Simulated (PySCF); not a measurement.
Geometry relaxation, with input and output: HF

- system: HF
- method: RKS PBE0-D4/def2-TZVP, density fitting (PySCF 2.14.0)

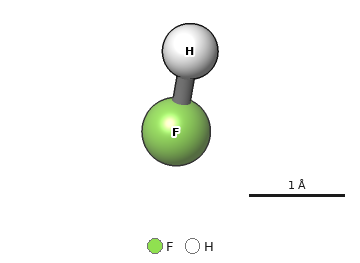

Figure 1. The input geometry (ball-and-stick view, seen at an oblique angle).

Results in brief:

```csv
quantity,value
outcome,converged
total energy,−2731.8039 eV
largest force (length of the vector) at the end,0.007 eV/Å
hardware,"4 threads of Oxide Virtual Turin-like, 27 GiB of memory available, shared host"
wall time,2.6 s (CPU time 6.5 s)
peak memory,0.32 GiB
```

The input:
```python
import json, numpy as np
from pyscf import gto, scf, dft, mp, cc
EV, BOHR = 27.211386245988, 0.529177210903
mol = gto.M(atom="""
F -2.012309 0.212111 -1.580972
H -1.213364 -0.218623 -1.794814
""", basis="def2-tzvp", charge=0, spin=0, max_memory=7225, verbose=0)
def mean_field(mol, dm=None):
    mf = dft.RKS(mol, xc="pbe0").density_fit()
    mf.conv_tol = 1e-9; mf.grids.level = 4
    mf.kernel(dm0=dm)
    if not mf.converged: mf = mf.newton().run(mf.mo_coeff, mf.mo_occ)
    assert mf.converged
    return mf
def d4(mol):
    from pyscf.dispersion.dftd4 import DFTD4Dispersion
    real = gto.M(atom=[(mol.atom_pure_symbol(i), mol.atom_coord(i)) for i in range(2)], unit='B', charge=mol.charge, spin=None, basis='def2-svp', verbose=0)
    r = DFTD4Dispersion(real, xc="pbe0", atm=True).get_dispersion(grad=True); return r["energy"], r["gradient"]
def energy_and_gradient(mol, dm=None):
    mf = mean_field(mol, dm); e, g = d4(mol)
    return mf, (mf.e_tot + e) * EV, (mf.nuc_grad_method().kernel()[:2] + g) * EV / BOHR
out = {}
# rational-function steps on a BFGS-updated Hessian; the first Hessian (eV/A^2) comes from GFN2-xTB
H = np.load("h0.npy"); x = mol.atom_coords(unit="A").ravel(); dm = old = None; trust = 0.2; steps = []
for it in range(90):
    mol.set_geom_(x.reshape(-1, 3), unit="A"); mf, e, g = energy_and_gradient(mol, dm); g = g.ravel(); dm = mf.make_rdm1()
    print(f"relax step {it + 1}: E = {e:.6f} eV, largest force component {abs(g).max():.4f} eV/A", flush=True); steps.append([e, x.reshape(-1, 3).tolist(), (-g).reshape(-1, 3).tolist()])
    if abs(g).max() < 0.008: out['converged'] = True; break
    if old is not None:
        s, z = x - old[0], g - old[1]
        if s @ z > 1e-8: H = H + np.outer(z, z) / (s @ z) - np.outer(H @ s, H @ s) / (s @ H @ s)
        trust = max(0.03, trust / 2) if e > old[2] + 1e-4 else min(0.35, trust * 1.3)
    w, V = np.linalg.eigh(H); w = np.maximum(abs(w), 0.08); f = V.T @ g; M = np.diag(np.append(w, 0.0)); M[-1, :-1] = M[:-1, -1] = f
    dx = V @ (-f / (w - np.linalg.eigvalsh(M)[0])); big = np.linalg.norm(dx.reshape(-1, 3), axis=1).max(); dx *= min(1, trust / big)
    old = (x, g, e); x = x + dx
out.update(energy=e, forces=steps[-1][2], positions=steps[-1][1], steps=steps)
out['s2'] = mf.spin_square()[0]; out['nelec'] = mol.nelec
print(f"Total energy {out['energy']:.6f} eV, <S^2> {out['s2']:.4f}")
json.dump(out, open("out.json", "w"), default=float)
```

Launch command:
```bash
OMP_NUM_THREADS=4 python run.py
```

Output:
```
relax step 1: E = -2731.799277 eV, largest force component 0.6204 eV/A
relax step 2: E = -2731.803733 eV, largest force component 0.1081 eV/A
relax step 3: E = -2731.803862 eV, largest force component 0.0057 eV/A
```

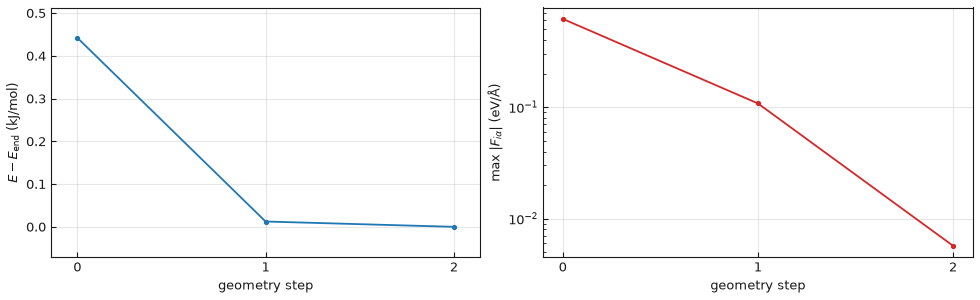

Figure 2. Progress of the relaxation, step by step (the first geometry is step 0 here and step 1 in the log). The largest moves after the best rigid fit, 0.006 Å, are those of F1 and H2. By element the largest moves are H 0.006 Å, F 0.006 Å. Distances before and after: F1–H2 0.933 → 0.920 Å. Over 2 geometry steps the energy falls by 0.44 kJ/mol. The largest force component goes from 0.62 to 0.0057 eV/Å. (Atoms are counted from 1 in the order of the input.)

```
Total energy -2731.803862 eV, <S^2> 0.0000
```

Trajectory as extended XYZ (Å, eV, eV/Å), 3 frames, from step=1 to step=3:
```
2
Properties=species:S:1:pos:R:3:forces:R:3 step=1 energy=-2731.79928
F    -2.0123    0.2121   -1.5810    0.6204  -0.3345  -0.1662
H    -1.2134   -0.2186   -1.7948   -0.6204   0.3345   0.1660
2
Properties=species:S:1:pos:R:3:forces:R:3 step=2 energy=-2731.80373
F    -2.0059    0.2084   -1.5838   -0.1080   0.0582   0.0287
H    -1.2191   -0.2155   -1.7932    0.1081  -0.0583  -0.0288
2
Properties=species:S:1:pos:R:3:forces:R:3 step=3 energy=-2731.80386
F    -2.0069    0.2084   -1.5862    0.0057  -0.0031  -0.0016
H    -1.2170   -0.2162   -1.7921   -0.0056   0.0030   0.0015
```
